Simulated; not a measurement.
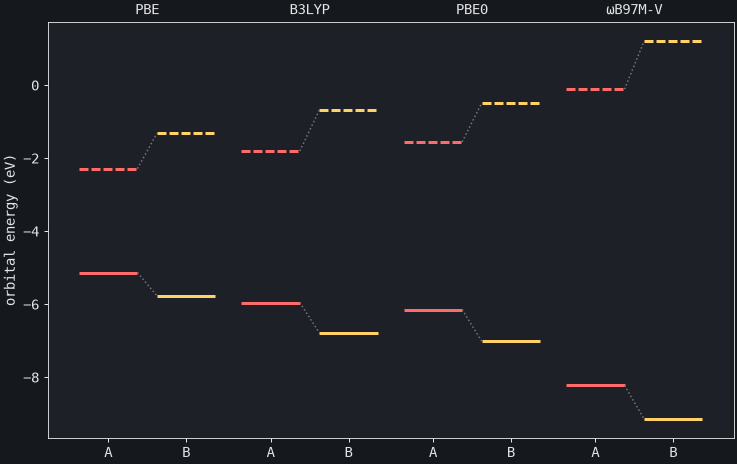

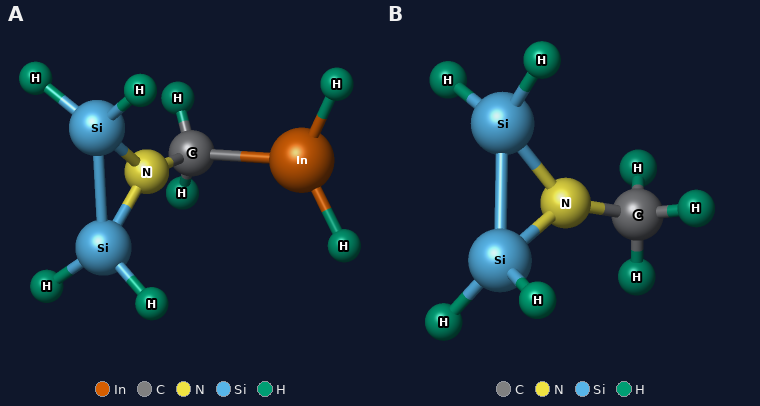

One change: A, CH₈InNSi₂ (SMILES [InH2][CH2]N1[SiH2][SiH2]1), becomes B, CH₇NSi₂ (SMILES CN1[SiH2][SiH2]1). InH₂ on C is replaced by H. HOMO (solid) and LUMO (dashed) computed in def2-TZVPP at PBE0-D4/def2-TZVP geometries, both minima by their frequencies, gas phase. Empty levels above zero depend strongly on the basis.

What does the change do to HOMO and LUMO?

Answer. PBE: the HOMO falls by 0.63 eV, the LUMO rises by 0.97 eV, and the separation goes from 2.85 to 4.45 eV. B3LYP: the HOMO falls by 0.83 eV, the LUMO rises by 1.11 eV, and the separation goes from 4.15 to 6.09 eV. PBE0: the HOMO falls by 0.87 eV, the LUMO rises by 1.06 eV, and the separation goes from 4.59 to 6.52 eV. ωB97M-V: the HOMO falls by 0.91 eV, the LUMO rises by 1.31 eV, and the separation goes from 8.12 to 10.34 eV.

Do the functionals agree on the effect?

Answer. They agree on the direction for both levels; the HOMO shift lies between −0.91 and −0.63 eV and the LUMO shift between 0.97 and 1.31 eV, while the separations themselves differ by up to 5.9 eV between functionals.

Known limits of this run: core potentials past krypton; spin-orbit coupling is left out, and with In it can shift these values; one conformer of each flexible molecule.
